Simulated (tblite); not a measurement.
# IPEA1-xTB run of CH2BFOS (SMILES FB1OCS1)

What is the vertical singlet–triplet gap of CH2BFOS at IPEA1-xTB? Input form: a Python script.

The calculation is run with tblite 0.8.0.

36 further runs of the same task are left out: 36 set aside as unsound or not needed.

## 1. The molecule

The species is CH2BFOS (7 atoms), meant as a singlet with charge 0. SMILES: `FB1OCS1`. The coordinates come from a GFN2-xTB relaxation.

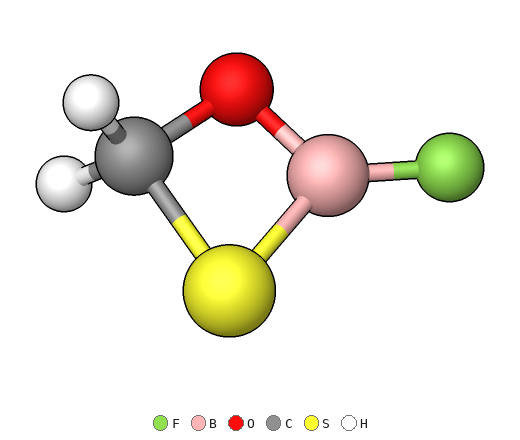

The structure, seen from a chosen angle (fluorine green, boron pink, oxygen red, carbon grey, sulfur yellow, hydrogen white).

## 2. Energy and gradient at IPEA1-xTB

Input file xtb_job.py:

```python
"""IPEA1-xTB energy and gradient"""
import json
import numpy as np
from tblite.interface import Calculator

symbols = ["F", "B", "O", "C", "S", "H", "H"]
numbers = np.array([9, 5, 8, 6, 16, 1, 1])
positions = np.array([  # bohr
    [-1.734561, -4.278113, 0.629770],
    [-0.873809, -2.012521, 0.113686],
    [0.362884, -0.438832, 1.722618],
    [0.703337, 1.561141, -0.012321],
    [-0.876512, -0.017348, -2.666252],
    [-0.279377, 3.266959, 0.591900],
    [2.698056, 1.918733, -0.379400],
])

calc = Calculator("IPEA1-xTB", numbers, positions, charge=0, uhf=0)
calc.set("verbosity", 0)
calc.set("accuracy", 0.1)
calc.add("spin-polarization", 1.0)
res = calc.singlepoint()

print(f"Energy: {res.get('energy') * 627.5095:.8f} kcal/mol")
eps = np.atleast_2d(res.get("orbital-energies")) * 27.211386
occ = np.atleast_2d(res.get("orbital-occupations"))
filled = occ.sum(axis=0) if eps.shape[0] == 1 else occ[0]
homo = np.nonzero(filled > 0.5)[0].max()
print(f"HOMO {eps[0, homo]:.4f} eV")
if homo + 1 < eps.shape[1]:
    print(f"LUMO {eps[0, homo + 1]:.4f} eV, gap {eps[0, homo + 1] - eps[0, homo]:.4f} eV")
mu = res.get("dipole") * 2.541746
print(f"|mu|: {np.linalg.norm(mu):.4f} D, components " + " ".join(f"{c:.4f}" for c in mu))
q = res.get("charges")
g = res.get("gradient")
print("atom     charge      dE/dx        dE/dy        dE/dz   (Eh/bohr)")
for i, s in enumerate(symbols):
    print(f"{s:<2}{i + 1:<3} {q[i]:9.4f} {g[i, 0]:12.7f} {g[i, 1]:12.7f} {g[i, 2]:12.7f}")
print(f"gradient norm {np.linalg.norm(g):.6f} Eh/bohr")
out = {k: np.asarray(res.get(k)).tolist() for k in ("energy", "gradient", "charges", "dipole", "orbital-energies", "orbital-occupations")}
out.update(symbols=symbols, positions=(positions * 0.529177210903).tolist())
json.dump(out, open("results.json", "w"))
```

Launch:

```bash
$ python xtb_job.py
```

What it wrote:

```text
Energy: -11994.96884772 kcal/mol
HOMO -12.2228 eV
LUMO -7.1972 eV, gap 5.0256 eV
|mu|: 2.8039 D, components 1.1766 2.5441 0.0683
atom     charge      dE/dx        dE/dy        dE/dz   (Eh/bohr)
F 1     -0.1276    0.0014007    0.0042603   -0.0014969
B 2      0.1916   -0.0013497    0.0005411   -0.0051859
O 3     -0.2122    0.0061047    0.0097515    0.0053439
C 4      0.0900   -0.0064846   -0.0162865    0.0029891
S 5     -0.1153   -0.0015996   -0.0012125   -0.0031986
H 6      0.0867   -0.0000427    0.0018945    0.0011198
H 7      0.0867    0.0019712    0.0010516    0.0004286
gradient norm 0.023512 Eh/bohr
```

Wall time 0.14 s (1 thread of Intel Xeon at 2.70GHz, shared host).

## 3. The triplet at the same level

Input file calc.py:

```python
import json
import numpy as np
from tblite.interface import Calculator

symbols = ["F", "B", "O", "C", "S", "H", "H"]
numbers = np.array([9, 5, 8, 6, 16, 1, 1])
positions = np.array([  # bohr
    [-1.734561, -4.278113, 0.629770],
    [-0.873809, -2.012521, 0.113686],
    [0.362884, -0.438832, 1.722618],
    [0.703337, 1.561141, -0.012321],
    [-0.876512, -0.017348, -2.666252],
    [-0.279377, 3.266959, 0.591900],
    [2.698056, 1.918733, -0.379400],
])

calc = Calculator("IPEA1-xTB", numbers, positions, charge=0, uhf=2)
calc.set("verbosity", 0)
calc.set("accuracy", 0.1)
calc.add("spin-polarization", 1.0)
sp = calc.singlepoint()

print(f"total energy: {sp.get('energy') * 27.211386:.8f} eV")
eps = np.atleast_2d(sp.get("orbital-energies")) * 27.211386
occ = np.atleast_2d(sp.get("orbital-occupations"))
filled = occ.sum(axis=0) if eps.shape[0] == 1 else occ[0]
homo = np.nonzero(filled > 0.5)[0].max()
print("  MO   occupation   energy/eV")
for i in range(max(0, homo - 4), min(eps.shape[1], homo + 5)):
    print(f"{i + 1:4d} {filled[i]:10.4f} {eps[0, i]:12.4f}")
mu = sp.get("dipole") * 2.541746
print(f"Dipole moment: {np.linalg.norm(mu):.4f} D, components " + " ".join(f"{c:.4f}" for c in mu))
q = sp.get("charges")
g = sp.get("gradient")
print("atom     charge      dE/dx        dE/dy        dE/dz   (Eh/bohr)")
for i, s in enumerate(symbols):
    print(f"{s:<2}{i + 1:<3} {q[i]:9.4f} {g[i, 0]:12.7f} {g[i, 1]:12.7f} {g[i, 2]:12.7f}")
print(f"gradient norm {np.linalg.norm(g):.6f} Eh/bohr")
out = {k: np.asarray(sp.get(k)).tolist() for k in ("energy", "gradient", "charges", "dipole", "orbital-energies", "orbital-occupations")}
out.update(symbols=symbols, positions=(positions * 0.529177210903).tolist())
json.dump(out, open("results.json", "w"))
```

Launch:

```bash
$ python calc.py
```

What it wrote:

```text
total energy: -515.27338801 eV
  MO   occupation   energy/eV
  11     1.0000     -14.6388
  12     1.0000     -13.9266
  13     1.0000     -13.5314
  14     1.0000     -13.0795
  15     1.0000      -7.3686
  16     0.0000      -6.0720
  17     0.0000      -5.4264
  18     0.0000      -4.7301
  19     0.0000      -3.6834
Dipole moment: 1.7814 D, components 0.6814 1.6352 -0.1876
atom     charge      dE/dx        dE/dy        dE/dz   (Eh/bohr)
F 1     -0.1296    0.0059065    0.0169170   -0.0053873
B 2      0.1799   -0.0094998    0.0111234   -0.0446570
O 3     -0.2163    0.0077570    0.0104271    0.0094274
C 4      0.0382   -0.0301496   -0.0333628   -0.0459282
S 5      0.0316    0.0255824   -0.0042201    0.0843198
H 6      0.0481    0.0000745   -0.0004169    0.0011746
H 7      0.0481    0.0003290   -0.0004676    0.0010506
gradient norm 0.121378 Eh/bohr
```

Run time: 0.26 s. Hardware: 1 thread of Intel Xeon at 2.70GHz, shared host.

## 4. Outcome

Level: IPEA1-xTB.

| quantity | value |
| --- | --- |
| singlet: total energy | -19.11520 Eh |
| singlet: dipole moment | 2.80 D |
| singlet: HOMO energy | -12.22 eV |
| singlet: LUMO energy | -7.20 eV |
| singlet: HOMO–LUMO gap | 5.03 eV |
| singlet: largest force on an atom | 0.914 eV/Å |
| triplet: total energy | -18.93595 Eh |
| triplet: dipole moment | 1.78 D |
| triplet: HOMO energy (as the program lists it) | -7.37 eV |
| triplet: LUMO energy (as the program lists it) | -6.07 eV |
| triplet: largest force on an atom | 4.536 eV/Å |
| vertical energy of the triplet above the singlet | 4.878 eV |

**Reading.** At this shape the triplet lies 4.88 eV (471 kJ/mol) above the singlet. The largest force (singlet) is 0.91 eV/Å: the shape isn't a stationary point for this species at this level.
